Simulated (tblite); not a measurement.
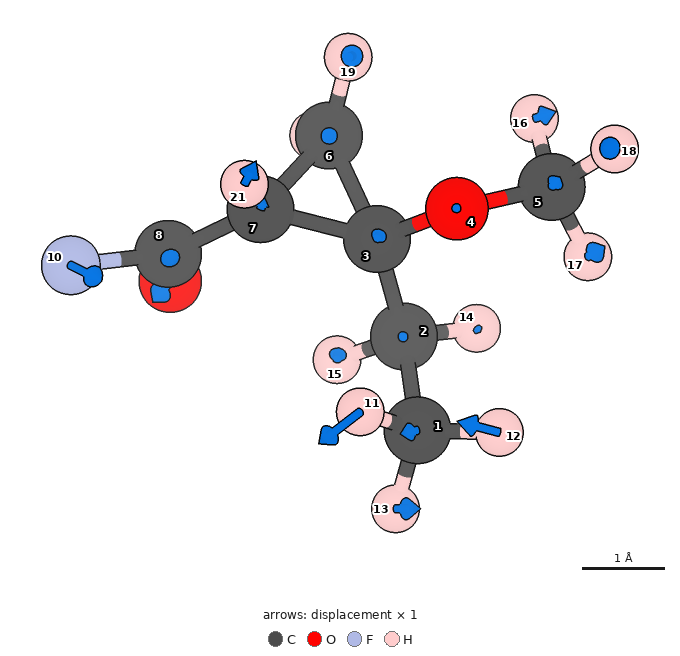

A relaxation of C$_{7}$H$_{11}$FO$_{2}$. The starting structure is drawn; blue arrows show the displacements, at their true length. The two geometries are superimposed by the best rigid fit.

The picture is a ball-and-stick view, seen face on.

Method: GFN2-xTB geometry optimisation, gas phase in tblite 0.8.0. 

Question: What did the optimiser do to the structure, and how much energy did it gain?

Answer: The atom that moves furthest after the best rigid fit is an H atom (0.87 Å). By element the largest moves are H 0.87 Å, F 0.81 Å, O 0.53 Å, C 0.32 Å. Among the contacts that change: C–H 1.135 → 1.082 Å, C–C 1.533 → 1.492 Å, C–O 1.373 → 1.413 Å, C–C 1.494 → 1.531 Å. Bond angles that change, for instance: C–C–C 110.1° → 118.5°, O–C–C 108.9° → 117.3°, O–C–C 119.5° → 111.5°. Among other motions, torsion angles change about C–C by about 30°. Over 112 geometry steps the energy falls by 19.3 kcal/mol.

Run time: the GFN2-xTB geometry optimisation behind this (21 atoms in its input) took 0.93 s (wall time) on one thread of Arm Neoverse V1, with a peak memory of 0.18 GiB. The host was shared, so the time is rough.
